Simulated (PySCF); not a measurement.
# Energy and gradient calculation of CH₆FNSi

The run: energy and gradient calculation of CH₆FNSi, SMILES NC(F)[SiH3]. Method and program: r2SCAN/3-21G, RKS (PySCF 2.14.0).

The geometry comes from this level: PBE0-D4/def2-TZVP. Figures and captions count atoms from 1; the log counts them from 0 in places.

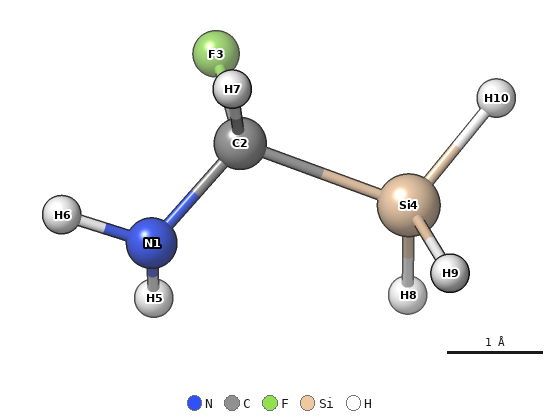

*The structure (ball-and-stick view, seen at a tilt; atoms are numbered from 1 in the order of the input).*

Bond lengths as drawn: C–F 1.42 Å, C–H 1.09 Å, C–N 1.40 Å, C–Si 1.91 Å, H–N 1.01 Å and H–Si 1.48 to 1.49 Å.

## The input (input.py)
```python
# NC(F)[SiH3]
from pyscf import gto, dft

system = gto.M(
    atom=[
    ('N', (-0.709300, 1.106200, -0.683700)),
    ('C', (0.455500, 0.478500, -0.215300)),
    ('F', (1.309800, 0.039200, -1.266300)),
    ('Si', (0.043500, -1.040200, 0.858700)),
    ('H', (-1.314600, 0.492200, -1.210300)),
    ('H', (-0.533600, 1.953500, -1.206700)),
    ('H', (1.050900, 1.206200, 0.345400)),
    ('H', (-0.942300, -1.872100, 0.117600)),
    ('H', (-0.551100, -0.588800, 2.142400)),
    ('H', (1.274200, -1.825900, 1.121100)),
],
    max_memory=1860,
    spin=0,
    basis='3-21g',
    verbose=3,
    charge=0,
)

mf = dft.RKS(system, xc='r2scan')
mf.grids.level = 5
mf.conv_tol = 1e-10
mf.kernel()
if not mf.converged:
    mf = mf.newton().run(mf.mo_coeff, mf.mo_occ)

e_tot = mf.e_tot
print('Final energy', e_tot)
grad = mf.nuc_grad_method().kernel()
dip = mf.dip_moment()
pop, q = mf.mulliken_pop()
```

Machine: 1 thread of Intel Xeon @ 2.50GHz (Skylake/Cascade Lake), 189 GiB of memory available, shared host.

Run as:
```bash
OMP_NUM_THREADS=1 python input.py
```

## What the program printed
```
converged SCF energy = -483.021087754008
Final energy -483.02108775400814
--------------- RKS gradients ---------------
         x                y                z
0 N     0.0102512844    -0.0035680808    -0.0027923383
1 C    -0.0045328847    -0.0092336830    -0.0162480561
2 F    -0.0181719191     0.0152693978     0.0218117332
3 Si     0.0012046002     0.0019176955    -0.0035344956
4 H     0.0091517715     0.0071142730     0.0042579150
5 H    -0.0003717925    -0.0123718177     0.0037302134
6 H     0.0013387425    -0.0039898832    -0.0050272730
7 H     0.0022217403     0.0021411293     0.0030686745
8 H     0.0023889425    -0.0002120897    -0.0048491084
9 H    -0.0034527989     0.0029490471    -0.0003772658
----------------------------------------------
Dipole moment(X, Y, Z, Debye): -0.81741,  0.93616, -0.31601
 ** Mulliken pop  **
pop of  0 N 1s            1.98633
pop of  0 N 2s            0.37867
pop of  0 N 3s            1.31651
pop of  0 N 2px           0.61475
pop of  0 N 2py           0.58233
pop of  0 N 2pz           0.68181
pop of  0 N 3px           0.68650
pop of  0 N 3py           0.63812
pop of  0 N 3pz           0.84784
pop of  1 C 1s            1.98610
pop of  1 C 2s            0.38454
pop of  1 C 3s            0.97755
pop of  1 C 2px           0.50111
pop of  1 C 2py           0.57407
pop of  1 C 2pz           0.47032
pop of  1 C 3px           0.30284
pop of  1 C 3py           0.55688
pop of  1 C 3pz           0.36556
pop of  2 F 1s            1.98394
pop of  2 F 2s            0.45055
pop of  2 F 3s            1.55036
pop of  2 F 2px           0.81957
pop of  2 F 2py           0.87797
pop of  2 F 2pz           0.77035
pop of  2 F 3px           0.94937
pop of  2 F 3py           0.99539
pop of  2 F 3pz           0.91095
pop of  3 Si 1s           1.99846
pop of  3 Si 2s           1.96939
pop of  3 Si 3s           0.74843
pop of  3 Si 4s           0.50311
pop of  3 Si 2px          1.95224
pop of  3 Si 2py          1.95089
pop of  3 Si 2pz          1.95155
pop of  3 Si 3px          0.56934
pop of  3 Si 3py          0.54359
pop of  3 Si 3pz          0.56395
pop of  3 Si 4px          0.25369
pop of  3 Si 4py          0.16012
pop of  3 Si 4pz          0.20168
pop of  4 H 1s            0.45377
pop of  4 H 2s            0.23523
pop of  5 H 1s            0.45280
pop of  5 H 2s            0.23861
pop of  6 H 1s            0.48260
pop of  6 H 2s            0.29587
pop of  7 H 1s            0.43250
pop of  7 H 2s            0.67482
pop of  8 H 1s            0.43283
pop of  8 H 2s            0.67151
pop of  9 H 1s            0.43311
pop of  9 H 2s            0.66962
 ** Mulliken atomic charges  **
charge of    0N =     -0.73286
charge of    1C =     -0.11897
charge of    2F =     -0.30846
charge of    3Si =      0.63356
charge of    4H =      0.31100
charge of    5H =      0.30859
charge of    6H =      0.22153
charge of    7H =     -0.10732
charge of    8H =     -0.10434
charge of    9H =     -0.10273
```

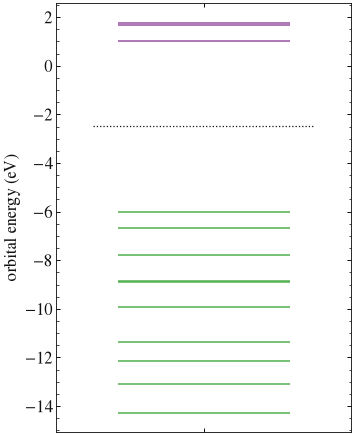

*Orbital energies near the frontier; the dotted line parts filled from empty levels, and levels within 0.02 eV of each other stand side by side.*

Highest filled −6.00 eV, lowest empty 1.02 eV, 7.02 eV apart.

## Key numbers

- outcome: converged
- total energy: −483.021088 hartree
- basis functions: 52
- largest force: 1.658 eV/Å
- HOMO: −6.00 eV
- LUMO: 1.02 eV
- dipole moment: 1.28 D
- wall time: 44 s
- peak memory: 0.54 GiB
